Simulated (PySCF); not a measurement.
**Excited-state calculation of C3H6ClGeN**

System: C3H6ClGeN.
Method: TDDFT PBE0/def2-SVPD, vertical, gas phase, core orbitals frozen in the response (PySCF 2.14.0).

The geometry comes from this level: GFN2-xTB.

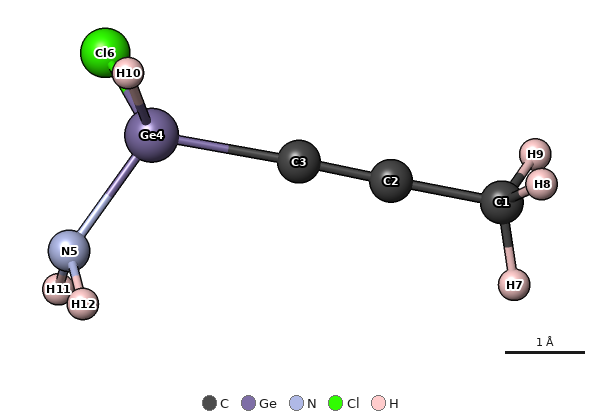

Fig. 1: The structure (ball-and-stick view, seen at a tilt; atoms are numbered from 1 in the order of the input). Sticks mark near contacts.

### Input file
```
{"job": {"kind": "uv", "xc": "PBE0", "basis": "def2-SVPD", "nstates": 6, "ntriplets": 2}, "charge": 0, "multiplicity": 1}
C      2.763828    -0.552088     0.035449
C      1.399525    -0.084623     0.131444
C      0.267887     0.321751     0.221715
Ge    -1.547605     0.915611     0.307040
N     -2.795907    -0.400049     0.344107
Cl    -1.962177     2.018891    -1.426238
H      2.777969    -1.618018    -0.190351
H      3.283080    -0.381504     0.978042
H      3.282504    -0.014596    -0.757683
H     -1.757427     1.756378     1.541666
H     -2.983959    -0.876097    -0.526981
H     -2.726521    -1.086342     1.080481
```

The first line tells a small driver script what to run in PySCF; the rest is the geometry in Å.

Machine: 1 CPU thread, shared host.

Launched with:
```bash
OMP_NUM_THREADS=1 python <driver script> task.json out
```

### The program's output
```
coarse grid: 49224 points
cycle   1  E = -2708.6677773122  dE =  6.808e-03  |g| = 6.564e-01  |ddm| = 6.970e+00
cycle   2  E = -2708.6304118973  dE =  3.737e-02  |g| = 8.096e-01  |ddm| = 3.142e+00
cycle   3  E = -2708.7505686287  dE = -1.202e-01  |g| = 7.353e-02  |ddm| = 1.645e+00
cycle   4  E = -2708.7516915080  dE = -1.123e-03  |g| = 3.209e-02  |ddm| = 1.754e-01
cycle   5  E = -2708.7519184088  dE = -2.269e-04  |g| = 8.384e-03  |ddm| = 5.427e-02
cycle   6  E = -2708.7519293294  dE = -1.092e-05  |g| = 4.531e-03  |ddm| = 2.037e-02
cycle   7  E = -2708.7519342517  dE = -4.922e-06  |g| = 1.096e-03  |ddm| = 1.256e-02
final grid: 101632 points
cycle   8  E = -2708.7518922510  dE =  7.567e-07  |g| = 2.103e-03  |ddm| = 1.060e-02
cycle   9  E = -2708.7518880266  dE =  4.224e-06  |g| = 4.585e-03  |ddm| = 1.284e-02
cycle  10  E = -2708.7518933201  dE = -5.294e-06  |g| = 3.487e-04  |ddm| = 8.966e-03
cycle  11  E = -2708.7518933451  dE = -2.502e-08  |g| = 4.135e-05  |ddm| = 5.790e-04
cycle  12  E = -2708.7518933455  dE = -4.056e-10  |g| = 5.912e-06  |ddm| = 7.703e-05
```

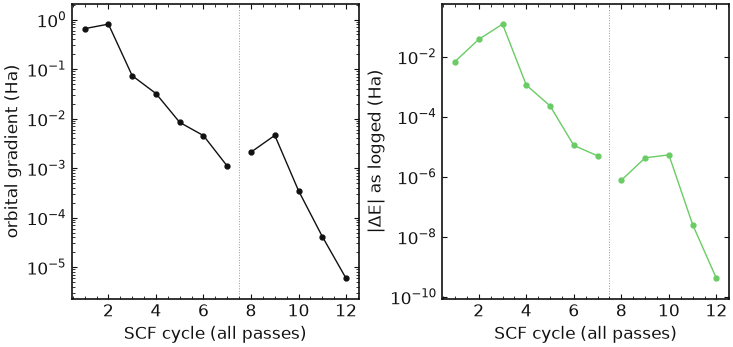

Fig. 2: Convergence of the self-consistent field: orbital gradient and size of the energy change against the SCF cycle. The dotted line marks the change from a coarse to the final integration grid. The first 7 cycles use a coarse grid, the final grid takes over at cycle 8, and the field converges after 12 cycles in all.

```
converged SCF energy = -2708.7518933455

Static polarisability (au): isotropic 86.885, principal 68.164 77.239 115.253

Singlet excitations
state   eV       nm        f      main configurations
  1   5.8521    211.9   0.00353   H->L 0.55, H-1->L 0.24
  2   6.0937    203.5   0.01188   H-1->L 0.49, H->L 0.23, H-1->L+1 0.15
  3   6.1804    200.6   0.01865   H->L+1 0.59, H-1->L+1 0.13
  4   6.3815    194.3   0.00817   H-2->L 0.59, H-1->L+1 0.24, H->L 0.08
  5   6.5816    188.4   0.05744   H-2->L+1 0.52, H->L+1 0.24
  6   7.0346    176.2   0.00298   H->L+2 0.74, H-2->L+1 0.10

Triplet excitations (Tamm-Dancoff, eV): 4.9490 5.3675
```

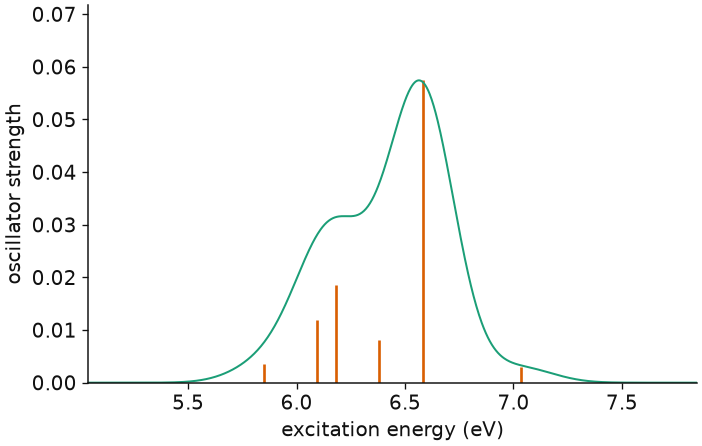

Fig. 3: Computed excitations as sticks (degenerate states added up, dark ones marked on the axis), with a Gaussian envelope of 0.35 eV full width at half maximum, scaled to the tallest. Of the 6 states the lowest lies at 5.85 eV (f = 0.004); the strongest line is at 6.58 eV, or 188 nm (f = 0.057).

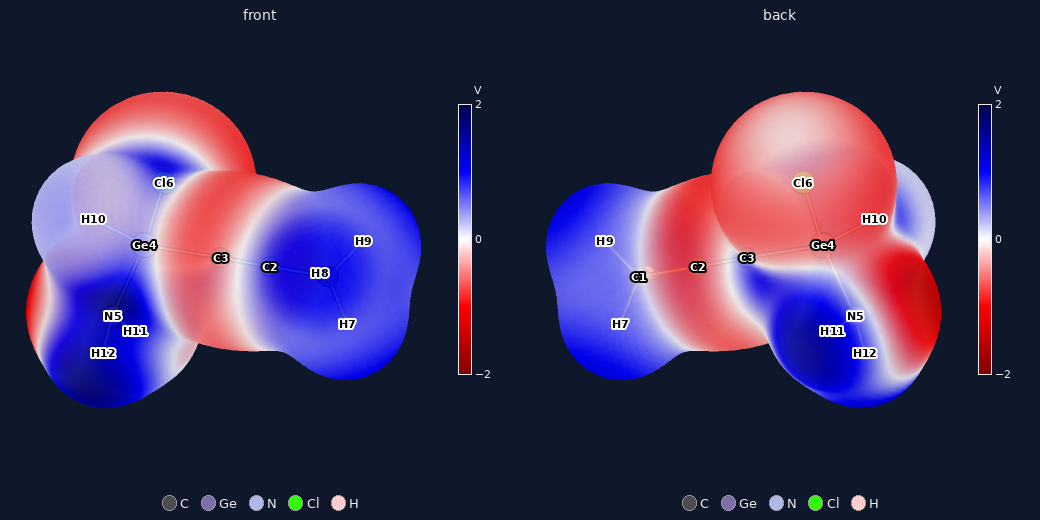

Fig. 4: The electrostatic potential painted on the density surface at 0.002 e/bohr³, seen at a tilt and from behind; red is negative and blue positive. Its dipole moment is 3.28 D.

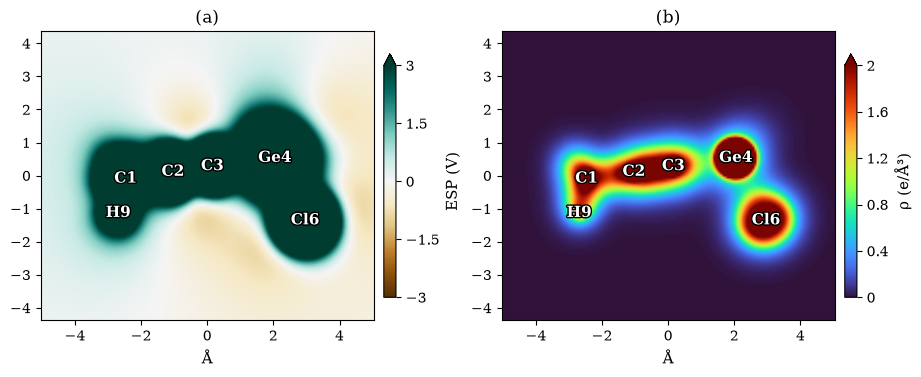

Fig. 5: (a) molecular electrostatic potential; (b) electron density on the plane of atoms C3, Ge4 and Cl6. The section cuts through C, Ge, Cl and H sites. C–C (1.21 Å): ρ is about 2.7 e/Å³ halfway. C–Ge (1.91 Å): ρ at the midpoint is about 0.89 e/Å³. Ge–Cl (2.10 Å): ρ at the midpoint is about 0.81 e/Å³.

### Summary

| quantity | value |
| --- | --- |
| outcome | converged |
| total energy | −2708.751893 hartree |
| HOMO | −7.56 eV |
| LUMO | −0.28 eV |
| dipole moment | 3.28 D |
| mean polarisability | 86.89 a.u. |
| lowest singlet excitation | 5.85 eV |
| wall time | 41 s |
| peak memory | 0.82 GiB |

### Notes

Spin–orbit coupling is left out, which matters for the heavy atoms.

Hardware used: one thread of Intel Xeon Platinum 8488C. The machine was shared with other jobs.
